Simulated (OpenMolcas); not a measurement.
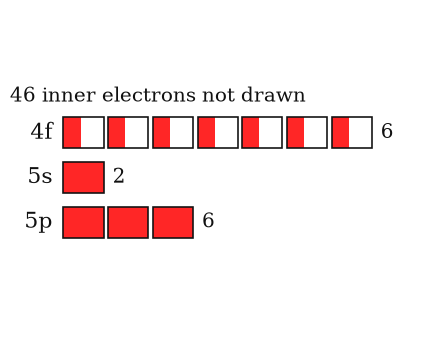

Fig. 1: The outer shells of the leading configuration of the lowest level: a box for each of the 2l + 1 orbitals, shaded by the share of the shell that is filled, with the electron count at the right.

Run report: Eu³⁺ complex, multiconfigurational calculation (part 1 of 2)

Eu³⁺ with 6 ligands (Cl; octahedron, 2.71 Å), neutralised by 6 outer point charges of +0.5 e, whose field is part of the energies. Computed at this level: state-averaged CASSCF, active space 6 electrons in the shell 4f, basis ANO-RCC-VDZP on the metal and ANO-RCC-VDZP on the ligands, DKH2 scalar Hamiltonian, spin-orbit coupling by RASSI with atomic mean-field integrals (OpenMolcas).

## The input
```
&GATEWAY
Coord
7

Eu 0.0 0.0 0.0
Cl 2.710000 0.000000 0.000000
Cl 0.000000 2.710000 0.000000
Cl -2.710000 0.000000 0.000000
Cl 0.000000 -2.710000 0.000000
Cl 0.000000 0.000000 2.710000
Cl 0.000000 0.000000 -2.710000
Basis=Eu.ANO-RCC-VDZP,Cl.ANO-RCC-VDZP
Group=XYZ
NoMove
AngMom=0.0 0.0 0.0
AMFI
RICD
XField
3 Angstrom 0
5.110000 0.000000 0.000000 0.500000
0.000000 5.110000 0.000000 0.500000
0.000000 0.000000 5.110000 0.500000
&SEWARD
&RASSCF
FileOrb=start.orb
Symmetry=1
Spin=7
nActEl=6 0 0
Inactive=42 39
Ras2=0 7
CIRoot=7 7 1
SDav=7
CIMx=300
Iter=150 100
PrWF=0.3
OrbListing=Nothing
MaxOrb=0
LevShft=1.0
>>> COPY $Project.JobIph JOB001
&RASSCF
FileOrb=start.orb
Symmetry=1
Spin=5
nActEl=6 0 0
Inactive=42 39
Ras2=0 7
CIRoot=140 140 1
SDav=140
CIMx=300
Iter=150 100
PrWF=0.3
OrbListing=Nothing
MaxOrb=0
CIOnly
LevShft=1.0
>>> COPY $Project.JobIph JOB002
&RASSCF
FileOrb=start.orb
Symmetry=1
Spin=3
nActEl=6 0 0
Inactive=42 39
Ras2=0 7
CIRoot=162 162 1
SDav=588
CIMx=300
Iter=150 100
PrWF=0.3
OrbListing=Nothing
MaxOrb=0
CIOnly
LevShft=1.0
>>> COPY $Project.JobIph JOB003
&RASSI
NrOfJobIphs=3 7 77 3
1 2 3 4 5 6 7
1 2 3 4 5 6 7 8 9 10 11 12 13 14 15 16 17 18 19 20 21 22 23 24 25 26 27
28 29 30 31 32 33 34 35 36 37 38 39 40 41 42 43 44 45 46 47 48 49 50 51
52 53 54 55 56 57 58 59 60 61 62 63 64 65 66 67 68 69 70 71 72 73 74 75
76 77
1 2 3
IphNames
JOB001
JOB002
JOB003
EJob
SpinOrbit
DIPRint=1.0
SOCoupling=1000.0
Subsets=2
Property=9
'ANGMOM' 1 'ANGMOM' 2 'ANGMOM' 3 'MLTPL  1' 1 'MLTPL  1' 2 'MLTPL  1' 3
'AMFI' 1 'AMFI' 2 'AMFI' 3
SOProperty=3
'ANGMOM' 1 'ANGMOM' 2 'ANGMOM' 3
```

The file start.orb holds starting orbitals from an earlier step. A driver script formed the levels outside the program, from RASSI's spin-orbit matrix and the active-space energies, averaged over the components of each term or state.

Hardware: 1 thread of Arm Neoverse V1, 24 GiB of memory available, shared host.

Command:
```bash
OMP_NUM_THREADS=1 MOLCAS_MEM=2457 MOLCAS_PROJECT=a pymolcas a.inp > a.log  # once for each step of the input, in one work folder
```

## Output (extracts)
```
--- SEWARD ---
Basis set label: EU.ANO-RCC...7S6P4D2F1G.

      Electronic valence basis set:
      ------------------
      Associated Effective Charge  63.000000 au
      Associated Actual Charge     63.000000 au
      Nuclear Model: Point charge

      Shell  nPrim  nBasis  Cartesian Spherical Contaminant
         s      25       7        X
         p      22       6        X
         d      15       4                 X
         f      11       2                 X
         g       4       1                 X
                  Relativistic Douglas-Kroll-Hess integrals:
                    - DKH order of Hamiltonian: 2
                    - DKH order of Properties : 0
                  Atomic mean-field integrals
--- RASSCF ---
Wave function specifications:
      -----------------------------

      Number of closed shell electrons         162
      Number of electrons in active shells       6
      Max number of holes in RAS1 space          0
      Max nr of electrons in RAS3 space          0
      Number of inactive orbitals               81
      Number of active orbitals                  7
      Number of secondary orbitals              88
      Spin quantum number                      3.0
      State symmetry                             1
Orbital specifications:
      -----------------------

      Symmetry species                           1   2
                                                ag  au
      Frozen orbitals                            0   0
      Inactive orbitals                         42  39
      Active orbitals                            0   7
      RAS1 orbitals                              0   0
      RAS2 orbitals                              0   7
      RAS3 orbitals                              0   0
      Secondary orbitals                        48  40
      Deleted orbitals                           0   0
      Number of basis functions                 90  86
      Number of CSFs                             7
      Number of root(s) required                 7
      Iter CI   SX   CI       RASSCF       Energy    max ROT     max BLB   max BLB  Level Ln srch  Step   QN
          iter iter root      energy       change     param      element    value   shift minimum  type update
 Nr of preliminary CI iterations:   1
      Total energies have been shifted. Add               -13000.00 au
        1   1    9    0  -601.29544372    0.00E+00  -5.43E-02   10  57 2 -2.56E-01*  1.18   0.00    SX    NO
        2   1   10    0  -601.69748892   -4.02E-01* -4.44E-02   42  45 1  1.32E-01*  0.75   0.00    SX    NO
        3   1   10    0  -601.80063770   -1.03E-01* -2.56E-02   42  45 1  7.46E-02*  0.74   0.00    SX    NO
        4   1   10    0  -601.82092099   -2.03E-02*  1.39E-02   42  45 1  3.90E-02*  0.67   0.00    SX    NO
        5   1    9    0  -601.82663014   -5.71E-03*  1.17E-02   42  45 1  2.20E-02*  0.68   1.90    LS   YES
        6   1   10    0  -601.82827535   -1.65E-03*  6.67E-03    8  58 2  1.70E-02*  0.68   1.07    QN   YES
        7   1    9    0  -601.82923566   -9.60E-04*  1.30E-03   12  56 2 -4.93E-03*  0.65   0.92    QN   YES
        8   1    8    0  -601.82938049   -1.45E-04*  6.17E-04   17  54 2 -1.64E-03*  0.66   1.48    LS   YES
        9   1    8    0  -601.82939730   -1.68E-05* -4.40E-04   12  59 2 -1.16E-03*  0.66   1.00    QN   YES
       10   1    7    0  -601.82940932   -1.20E-05*  2.85E-04   20  57 1 -4.72E-04*  0.66   1.65    LS   YES
       11   1    7    0  -601.82941151   -2.19E-06*  1.90E-04   42  45 1 -4.17E-04*  0.66   1.00    QN   YES
       12   1    7    0  -601.82941291   -1.39E-06*  1.46E-04   42  45 1 -2.25E-04*  0.66   1.77    LS   YES
       13   1    7    0  -601.82941322   -3.17E-07* -4.39E-05   12  60 1  1.47E-04*  0.66   0.98    QN   YES
       14   1    6    0  -601.82941340   -1.74E-07*  2.59E-05   42  45 1 -4.21E-05   0.66   1.59    LS   YES
       15   1    6    0  -601.82941342   -2.72E-08*  1.31E-05    7  57 2 -4.02E-05   0.66   0.99    QN   YES
       16   1    5    0  -601.82941343   -1.07E-08*  1.24E-05   21  56 2 -1.37E-05   0.66   1.79    QN   YES
       17   1    5    0  -601.82941344   -3.59E-09  -2.30E-06    9  59 2  4.61E-06   0.66   1.11    QN   YES
      Convergence after 17 iterations
       18   1    5    0  -601.82941344   -2.13E-10  -2.30E-06   20  63 1  2.18E-06   0.66   1.11    QN   YES
      Natural orbitals and occupation numbers for root  1
      sym 2:   0.000000   1.000000   1.000000   1.000000   1.000000   1.000000   1.000000
      Natural orbitals and occupation numbers for root  2
      sym 2:  -0.000000   1.000000   1.000000   1.000000   1.000000   1.000000   1.000000
      Natural orbitals and occupation numbers for root  3
      sym 2:   1.000000   0.000000   1.000000   1.000000   1.000000   1.000000   1.000000
::    RASSCF root number  1 Total energy: -13601.83008359
::    RASSCF root number  2 Total energy: -13601.83008359
::    RASSCF root number  3 Total energy: -13601.83008359
::    RASSCF root number  4 Total energy: -13601.82911422
::    RASSCF root number  5 Total energy: -13601.82884302
::    RASSCF root number  6 Total energy: -13601.82884302
::    RASSCF root number  7 Total energy: -13601.82884302
--- RASSCF ---
Wave function specifications:
      -----------------------------

      Number of closed shell electrons         162
      Number of electrons in active shells       6
      Max number of holes in RAS1 space          0
      Max nr of electrons in RAS3 space          0
      Number of inactive orbitals               81
      Number of active orbitals                  7
      Number of secondary orbitals              88
      Spin quantum number                      2.0
      State symmetry                             1
Orbital specifications:
      -----------------------

      Symmetry species                           1   2
                                                ag  au
      Frozen orbitals                            0   0
      Inactive orbitals                         42  39
      Active orbitals                            0   7
      RAS1 orbitals                              0   0
      RAS2 orbitals                              0   7
      RAS3 orbitals                              0   0
      Secondary orbitals                        48  40
      Deleted orbitals                           0   0
      Number of basis functions                 90  86
      Number of CSFs                           140
      Number of root(s) required               140
      Iter CI   SX   CI       RASSCF       Energy    max ROT     max BLB   max BLB  Level Ln srch  Step   QN
          iter iter root      energy       change     param      element    value   shift minimum  type update
 Nr of preliminary CI iterations:   1
        1   1    0    0-13601.60715701    0.00E+00   0.00E+00   45  52 2 -1.83E-02*  0.00   0.00    SX    NO
      Natural orbitals and occupation numbers for root  1
      sym 2:   0.918460   0.872801   0.835856   0.769807   0.769015   0.920211   0.913849
      Natural orbitals and occupation numbers for root  2
      sym 2:   0.769830   0.872908   0.920261   0.913365   0.918835   0.835788   0.769013
      Natural orbitals and occupation numbers for root  3
      sym 2:   0.914920   0.769556   0.769220   0.872474   0.836057   0.919367   0.918407
::    RASSCF root number  1 Total energy: -13601.71949014
::    RASSCF root number  2 Total energy: -13601.71949014
::    RASSCF root number  3 Total energy: -13601.71949014
::    RASSCF root number  4 Total energy: -13601.71917360
::    RASSCF root number  5 Total energy: -13601.71917360
::    RASSCF root number  6 Total energy: -13601.70414739
::    RASSCF root number  7 Total energy: -13601.70414739
::    RASSCF root number  8 Total energy: -13601.70414739
::    RASSCF root number  9 Total energy: -13601.70408969
::    RASSCF root number 10 Total energy: -13601.70408969
::    RASSCF root number 11 Total energy: -13601.70394777
::    RASSCF root number 12 Total energy: -13601.70394777
::    RASSCF root number 13 Total energy: -13601.70394777
::    RASSCF root number 14 Total energy: -13601.70334770
::    RASSCF root number 15 Total energy: -13601.70334770
::    RASSCF root number 16 Total energy: -13601.70334770
::    RASSCF root number 17 Total energy: -13601.70292498
::    RASSCF root number 18 Total energy: -13601.70292498
::    RASSCF root number 19 Total energy: -13601.70285582
::    RASSCF root number 20 Total energy: -13601.70285582
::    RASSCF root number 21 Total energy: -13601.70285582
::    RASSCF root number 22 Total energy: -13601.70276091
::    RASSCF root number 23 Total energy: -13601.69791475
::    RASSCF root number 24 Total energy: -13601.69791475
::    RASSCF root number 25 Total energy: -13601.69791475
::    RASSCF root number 26 Total energy: -13601.69791274
::    RASSCF root number 27 Total energy: -13601.69789723
::    RASSCF root number 28 Total energy: -13601.69789723
::    RASSCF root number 29 Total energy: -13601.69727641
::    RASSCF root number 30 Total energy: -13601.69727641
--- RASSCF ---
Wave function specifications:
      -----------------------------

      Number of closed shell electrons         162
      Number of electrons in active shells       6
      Max number of holes in RAS1 space          0
      Max nr of electrons in RAS3 space          0
      Number of inactive orbitals               81
      Number of active orbitals                  7
      Number of secondary orbitals              88
      Spin quantum number                      1.0
      State symmetry                             1
Orbital specifications:
      -----------------------

      Symmetry species                           1   2
                                                ag  au
      Frozen orbitals                            0   0
      Inactive orbitals                         42  39
      Active orbitals                            0   7
      RAS1 orbitals                              0   0
      RAS2 orbitals                              0   7
      RAS3 orbitals                              0   0
      Secondary orbitals                        48  40
      Deleted orbitals                           0   0
      Number of basis functions                 90  86
      Number of CSFs                           588
      Number of root(s) required               162
      Iter CI   SX   CI       RASSCF       Energy    max ROT     max BLB   max BLB  Level Ln srch  Step   QN
          iter iter root      energy       change     param      element    value   shift minimum  type update
 Nr of preliminary CI iterations:   1
        1   1    0    0-13601.59964925    0.00E+00   0.00E+00   45  52 2 -1.98E-02*  0.00   0.00    SX    NO
      Natural orbitals and occupation numbers for root  1
      sym 2:   0.836581   0.830459   0.896505   0.809106   0.900486   0.897545   0.829318
      Natural orbitals and occupation numbers for root  2
      sym 2:   0.829214   0.809447   0.900368   0.836154   0.896447   0.897744   0.830626
      Natural orbitals and occupation numbers for root  3
      sym 2:   0.832787   0.829018   0.897931   0.812659   0.897263   0.899554   0.830788
::    RASSCF root number  1 Total energy: -13601.62642263
::    RASSCF root number  2 Total energy: -13601.62642263
::    RASSCF root number  3 Total energy: -13601.62642263
::    RASSCF root number  4 Total energy: -13601.62137321
::    RASSCF root number  5 Total energy: -13601.62132230
::    RASSCF root number  6 Total energy: -13601.62132230
::    RASSCF root number  7 Total energy: -13601.62132230
::    RASSCF root number  8 Total energy: -13601.62130958
::    RASSCF root number  9 Total energy: -13601.62130958
::    RASSCF root number 10 Total energy: -13601.62130958
::    RASSCF root number 11 Total energy: -13601.62121437
::    RASSCF root number 12 Total energy: -13601.62121437
::    RASSCF root number 13 Total energy: -13601.62117642
::    RASSCF root number 14 Total energy: -13601.62117642
::    RASSCF root number 15 Total energy: -13601.62117642
::    RASSCF root number 16 Total energy: -13601.62099545
::    RASSCF root number 17 Total energy: -13601.62099545
::    RASSCF root number 18 Total energy: -13601.62099545
::    RASSCF root number 19 Total energy: -13601.62058974
::    RASSCF root number 20 Total energy: -13601.62058974
::    RASSCF root number 21 Total energy: -13601.62058974
::    RASSCF root number 22 Total energy: -13601.62054837
::    RASSCF root number 23 Total energy: -13601.62054837
::    RASSCF root number 24 Total energy: -13601.62051725
::    RASSCF root number 25 Total energy: -13601.62051725
::    RASSCF root number 26 Total energy: -13601.62051725
::    RASSCF root number 27 Total energy: -13601.61695765
::    RASSCF root number 28 Total energy: -13601.61695765
::    RASSCF root number 29 Total energy: -13601.61695765
::    RASSCF root number 30 Total energy: -13601.61687230
```

(Continued in part 2.) Outcome of the run: converged.

Cost: the OpenMolcas run behind this (7 atoms in its input) needed 2 min of wall time on one thread of Arm Neoverse V1. The machine was shared, so the time is rough.
